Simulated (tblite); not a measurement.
## Run report: C$_{5}$H$_{10}$N$_{2}$SSi, frequency calculation

C$_{5}$H$_{10}$N$_{2}$SSi, SMILES N#CCC1(N[SiH2]S)CC1, computed with GFN2-xTB harmonic vibrations, gas phase (tblite 0.8.0).

It belongs to a series of runs on one base structure; here: H on C replaced by CH2CN.

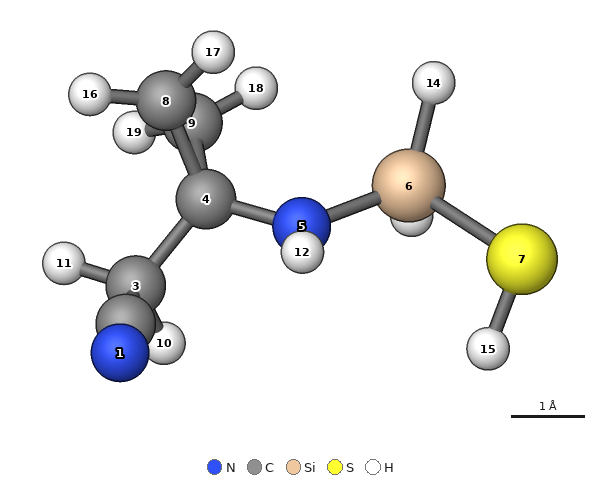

The structure as given in the input (ball-and-stick view, seen at a tilt; atoms are numbered from 1 in the order of the input).

Summary:

| quantity | value |
| --- | --- |
| outcome | converged |
| total energy | −724.3793 eV |
| zero-point energy | 86.8960 kcal/mol |
| hardware | 1 CPU thread, shared host |
| wall time | 1.5 s |
| peak memory | 0.18 GiB |

Input file:
```
{"job": {"kind": "ir", "xc": "GFN2-xTB", "basis": "xTB"}, "charge": 0, "multiplicity": 1}
N     -0.977804    -3.403897    -0.272363
C     -1.079187    -2.363062    -0.733639
C     -1.178910    -1.032481    -1.278811
C     -0.603332    -0.015511    -0.293245
N      0.783178    -0.233747    -0.047049
Si     1.983937     0.976098     0.115307
S      3.823444    -0.080670     0.429577
C     -1.496923     0.473590     0.814203
C     -1.144880     1.377498    -0.333574
H     -0.617287    -0.994608    -2.217385
H     -2.228888    -0.813484    -1.484533
H      0.949630    -1.138911     0.375366
H      2.058950     1.716017    -1.141567
H      1.911990     1.859661     1.275641
H      3.725835    -0.883616    -0.617652
H     -2.502420     0.087131     0.883904
H     -1.038682     0.676487     1.769351
H     -0.469993     2.195454    -0.143885
H     -1.908462     1.607302    -1.061618
```

The first line tells a small driver script what to run in tblite; the rest is the geometry in Å.

Command:
```bash
OMP_NUM_THREADS=1 python <driver script> task.json out
```

Output:
```
mode    cm-1     km/mol
  1      36.1      2.70
  2      45.2      3.49
  3      59.7      0.57
  4      98.0      2.47
  5     123.0     24.85
  6     133.4     20.63
  7     195.9      3.19
  8     297.8      0.43
  9     317.9      6.23
 10     380.1      9.49
 11     382.6      3.69
 12     393.7     41.99
 13     480.2     67.37
 14     512.4     63.76
 15     525.5     35.92
 16     577.6     11.86
 17     596.3      7.25
 18     683.9     76.49
 19     730.8     17.12
 20     762.4    323.91
 21     792.2    187.19
 22     796.1     17.64
 23     861.4     25.51
 24     898.1      6.18
 25     920.4     10.37
 26     973.0     29.98
 27     992.2      9.27
 28    1008.2     13.18
 29    1054.0      8.36
 30    1068.4      1.62
 31    1107.2     26.89
 32    1126.6      5.10
 33    1143.8      0.18
 34    1231.1     15.12
 35    1256.7     10.36
 36    1331.3    287.06
 37    1383.9     20.16
 38    1411.1      8.70
 39    1433.8      0.49
 40    1485.1     29.77
 41    2261.5    318.51
 42    2289.9    114.50
 43    2412.5    187.64
 44    2478.2    120.63
 45    2953.4     11.79
 46    2978.0      9.84
 47    3086.2     16.09
 48    3090.8     15.80
 49    3109.0     15.32
 50    3125.3     44.65
 51    3392.9     13.57
```

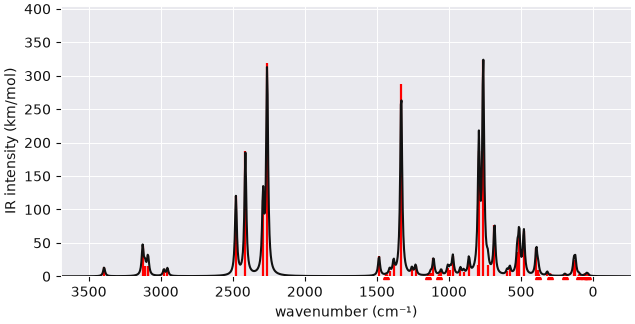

Harmonic infrared spectrum, unscaled: sticks (degenerate modes added up, dark ones marked on the axis) with a Lorentzian envelope of 16 cm⁻¹ full width, scaled to the tallest stick. 51 modes from 36 to 3393 cm⁻¹, none imaginary. The strongest line is at 762 cm⁻¹ (324 km/mol).

Hardware used: one thread of Arm Neoverse N1. The machine was shared with other jobs.
